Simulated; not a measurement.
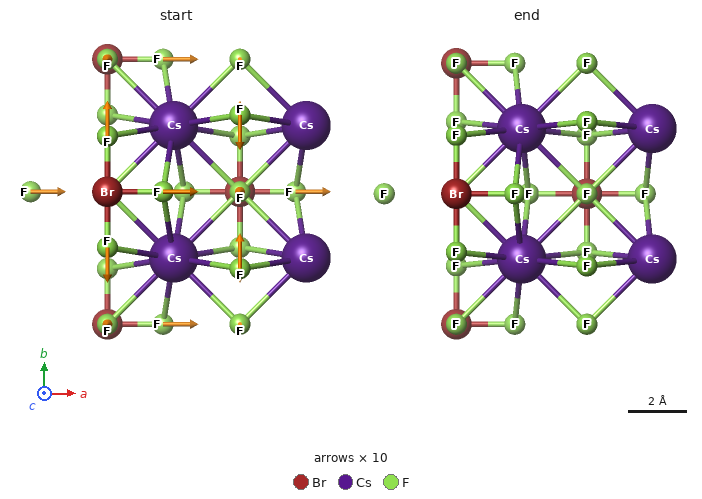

The structure of a crystal of Cs$_{2}$BrF$_{6}$ (a generated structure, set up in Fm-3m) before (left) and after (right) a relaxation, at one scale. The orange arrows give the displacements (the part carried along by the change of the cell is left out), magnified 10 times.

The picture is a ball-and-stick view of the atoms within 5.8 Å of the atom that moves most (axes of the conventional cell (4 times the calculation's cell)), seen along the c axis. Lengths and directions refer to the drawn axes.

The start is a swapped structure.

Level of theory: DFT, PAW plane waves, r2SCAN. Settings: plane-wave cutoff 500 eV; k-point mesh 7 × 7 × 7; occupations gaussian; smearing width 0.0658 eV; no spin polarisation; cell and atoms relaxed; at most 80 steps.

> Describe what moved and what it gained.

The energy falls by 48.3 meV per atom in 3 accepted moves (4 points after the start). The largest force component goes from 1.6 to 0.002 eV/Å. The pressure goes from 4.16 to 0.00 GPa. The SCF was repeated once at an unchanged geometry on a basis and grid sized afresh for the cell, which shifted the energy by 0.5 meV per atom at most. The largest moves relative to the cell, 0.12 Å, are those of F atoms. Cs and Br stay in place. The volume changes by −4.5 %, with a = b = c 9.218 → 9.077 Å (−1.5 %). Near-neighbour distances that change, for instance: Br–F 1.936 → 2.029 Å, Cs–F 3.280 → 3.218 Å. Among the angles between lasting bonds that change: Cs–F–Cs 167.1° → 171.5°, Br–F–Cs 96.5° → 94.3°. The space group stays Fm-3m (No. 225). The run took roughly 4 core-minutes on a shared host.

Limits of the set-up: an odd number of electrons was run without spin polarisation, which fails if the electron would localise.
